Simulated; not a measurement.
# CH₃AlBCl: what the fields show

Input

```
crystal:
  periodic: [false, false, false]
  atoms:
    - {symbol: Al, position_ang: [-0.124506, 1.146383, 1.368397]}
    - {symbol: C, position_ang: [0.317395, -0.508396, 0.489856]}
    - {symbol: B, position_ang: [0.003600, -0.221571, -0.797323]}
    - {symbol: Cl, position_ang: [0.186961, 1.232072, 3.443077]}
    - {symbol: H, position_ang: [-0.313391, 0.180989, -1.854874]}
    - {symbol: H, position_ang: [-0.696270, 2.423100, 0.645512]}
    - {symbol: H, position_ang: [0.699057, -1.286964, 1.131134]}
basis:
  gaussian: {orbitals: def2-TZVPP}
hamiltonian: {xc: pbe0, dispersion: d4}
output: {orbitals: {seedname: orbitals}}
```

Launched as:

```sh
dft run in.yaml --threads 2 --pin off --events-out ev --progress --plain --max-ram 4352MiB
```

Geometry: PBE0-D4/def2-TZVP.

These are results of an electronic-structure code, RKS PBE0-D4/def2-TZVPP, not measurements.

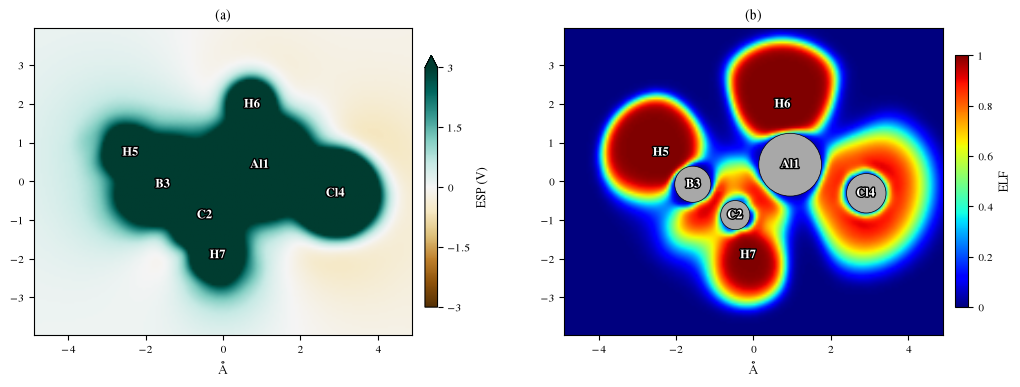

Figure 1. (a) electrostatic potential; (b) ELF on the molecular plane. Grey discs cover the atomic cores in the ELF map.

> Read the bonding off the picture.

Atoms in the plane: Al, C, B, Cl and H. C–B (1.36 Å): the ELF peaks at about 0.90 between the atoms; localised, covalent bonding. C–Al (1.92 Å): the ELF peaks at about 0.90 between the atoms, as expected for a polar covalent bond. Al–Cl (2.10 Å): the ELF peaks at about 0.85 in the valence shell of Cl, 0.8 Å from its nucleus, and is about 0.80 at the midpoint. C–H (1.08 Å): the ELF climbs to about 1 towards the hydrogen, as it does in any bond to H; an ordinary covalent bond to hydrogen. B–H (1.18 Å): the ELF climbs to about 1 towards the hydrogen; a covalent bond by its length. The ELF also peaks beside Cl4, away from the bonds: lone-pair regions. In this plane, outside the dense part of the molecule, the potential is most negative (−0.6 V) near Cl4.

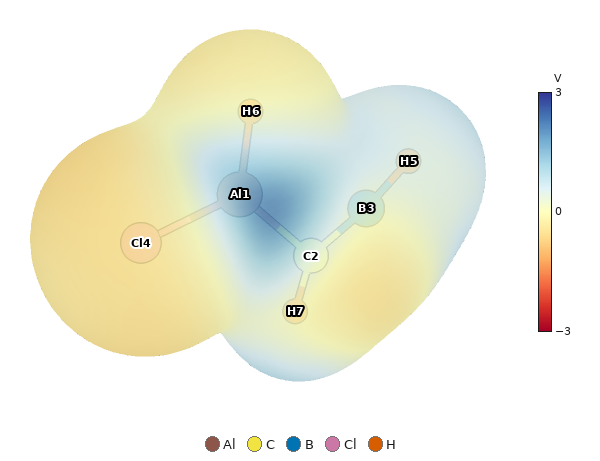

Figure 2. The molecular electrostatic potential painted on the density surface at 0.001 e/bohr³, seen at a tilt; the colour scale runs from red (negative) to blue (positive).

> Describe the electrostatic potential map.

The most negative region (about −0.6 V, or −14 kcal/mol for a unit charge) lies over Cl4, the most positive (about +2.0 V, or +46 kcal/mol for a unit charge) over Al1.

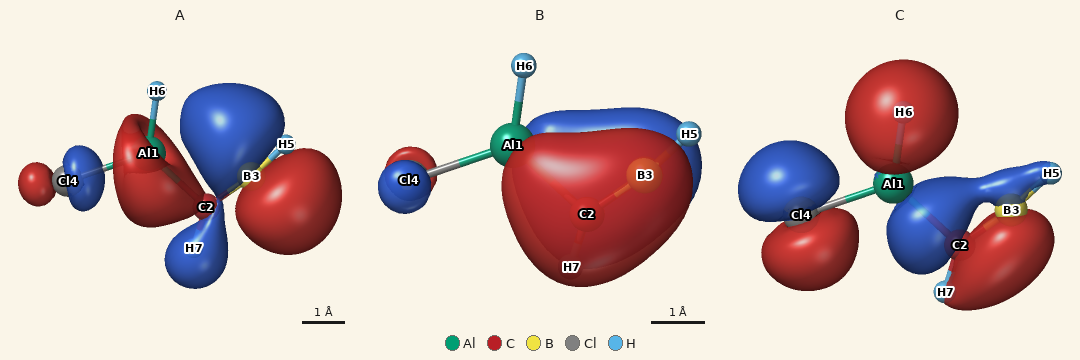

Figure 3. Three frontier orbitals at ±0.08 Å⁻³ᐟ² (red and blue are the two phases), in no order.

> Order the three orbitals by energy and name them.

C is the HOMO−1 (−8.46 eV). Its weight (Hirshfeld) is mainly on Cl4 (about 30 %), C2 (about 20 %), H6 (about 20 %), Al1 (about 15 %) and B3 (about 10 %); it is symmetric in the molecular plane (an in-plane orbital: σ, lone-pair or in-plane π type). B is the HOMO (−7.62 eV). It lies mainly on C2 (about 50 %), B3 (about 30 %) and Al1 (about 10 %); it changes sign across the molecular plane (π type); π-bonding across C2–B3. A is the LUMO (−1.58 eV). It lies mainly on B3 (about 50 %), Al1 (about 20 %), C2 (about 15 %) and H5 (about 5 %); it is symmetric in the molecular plane (an in-plane orbital: σ, lone-pair or in-plane π type).

> What is the HOMO–LUMO gap?

6.04 eV between the orbital energies.

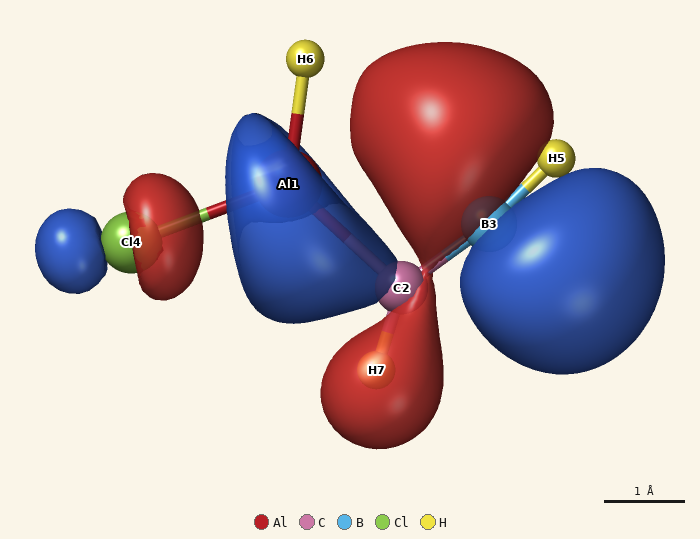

Figure 4. The LUMO at ±0.08 Å⁻³ᐟ² (blue and red are the two phases), seen across its widest extent.

> What is the character of this orbital?

It lies mainly on B3 (about 50 %), Al1 (about 20 %), C2 (about 15 %) and H5 (about 5 %); it is symmetric in the molecular plane (an in-plane orbital: σ, lone-pair or in-plane π type). Its energy is −1.58 eV.

Time and hardware: the PBE0-D4/def2-TZVPP run behind this (7 atoms in its input) needed 2.4 s of wall time on 2 threads of Arm Neoverse V2. The host was shared, so the time is rough. The program was a development build.
